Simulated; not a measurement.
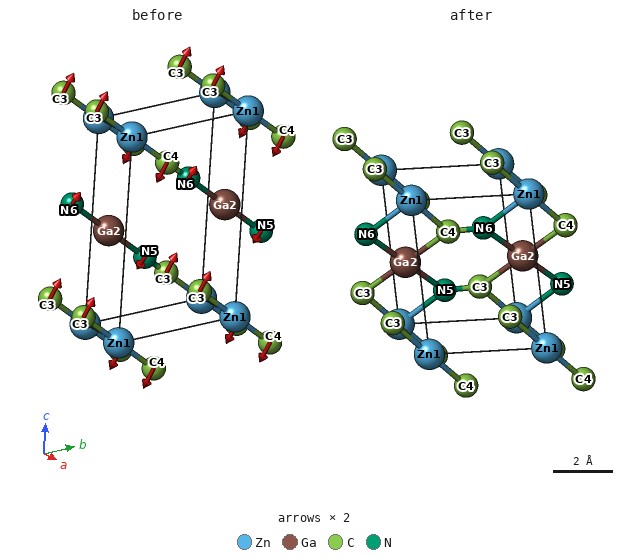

The structure of solid ZnGaC₂N₂ (a generated structure, set up in P-1) (coarse preliminary run) before (left) and after (right) a relaxation, at one scale. The red arrows give the displacements (the part carried along by the change of the cell is left out), 2 times their true length.

Style: ball-and-stick. Shown: the cell of the calculation, slightly off an axis.

Theory: DFT PBE, scalar-relativistic, plane waves, PAW.

The input:
```yaml
crystal:
  lattice:
    - [3.62729415, 0.0, 0.0]
    - [0.96099357, 3.96728141, 0.0]
    - [1.44304328, 1.58612304, 7.25850803]
  atoms:
    - { symbol: Zn, position: [0.0, 0.0, 0.0] }
    - { symbol: Ga, position: [0.5, 0.0, 0.5] }
    - { symbol: C, position: [0.18897871, 0.62204259, 0.18897871] }
    - { symbol: C, position: [0.81102129, 0.37795741, 0.81102129] }
    - { symbol: "N", position: [0.30431782, 0.39136435, 0.30431782] }
    - { symbol: "N", position: [0.69568218, 0.60863565, 0.69568218] }
basis:
  ecutwfc: 420
kpoints:
  mp_grid: { grid: [6, 4, 4] }
hamiltonian:
  xc: pbe
scf:
  occupations: { method: gaussian, width: 0.1 }
  lower_state_search: "off"
output:
  forces: true
  stress: true
  eigenvalues: true
relax:
  adjacent_minimum: "off"
  f_tol: 0.04
  max_steps: 70
  cell: { stress_tol: 0.4 }
```

Run as
```bash
dft run input.yaml --threads 1 --pin off --max-ram 2560MiB --backend cpu --events-out ev --progress --plain --runs-dir out
```

Summarise the run.

The largest moves relative to the cell, 0.44 Å, are those of C3 and C4. C3 goes along [1 1 2]. By element the largest moves are C 0.44 Å, N 0.33 Å. Ga and Zn stay in place. Cell: a 3.627 → 3.305 Å (−8.9 %), b 4.082 → 4.054 Å (−0.7 %), c 7.569 → 5.537 Å (−26.8 %), α 75.6° → 95.4°, β 79.0° → 94.4°, γ 76.4° → 79.5°. Volume −30.6 %. Some distances before and after: Ga2–C3 3.582 → 2.073 Å, Zn1–N5 3.564 → 2.175 Å, Zn1–C3 1.917 → 2.070 Å, Ga2–N5 1.985 → 2.099 Å. Bond angles that change, for instance: Zn1–C3–N5 180.0° → 130.8°, Ga2–N5–C3 180.0° → 134.1°. The space group stays P-1 (No. 2). After 21 accepted moves (25 points after the start) the energy has fallen by 470 meV per atom. The largest force component goes from 1.8 to 0.025 eV/Å. The pressure goes from 6.32 to 0.04 GPa. The line search rejected the trial steps at points 16, 19 of the run, counted from 0. At 2 points the geometry stayed and the basis and grid were re-selected for the new cell (energy shift of 0.3 meV per atom at most each time). The run took 82 s on 1 thread of AMD EPYC 9R45 96-Core Processor (Zen 5) (shared host), peak memory 0.57 GiB.

Limits of the set-up: the k-point mesh may be coarse for a cell with partly filled bands.
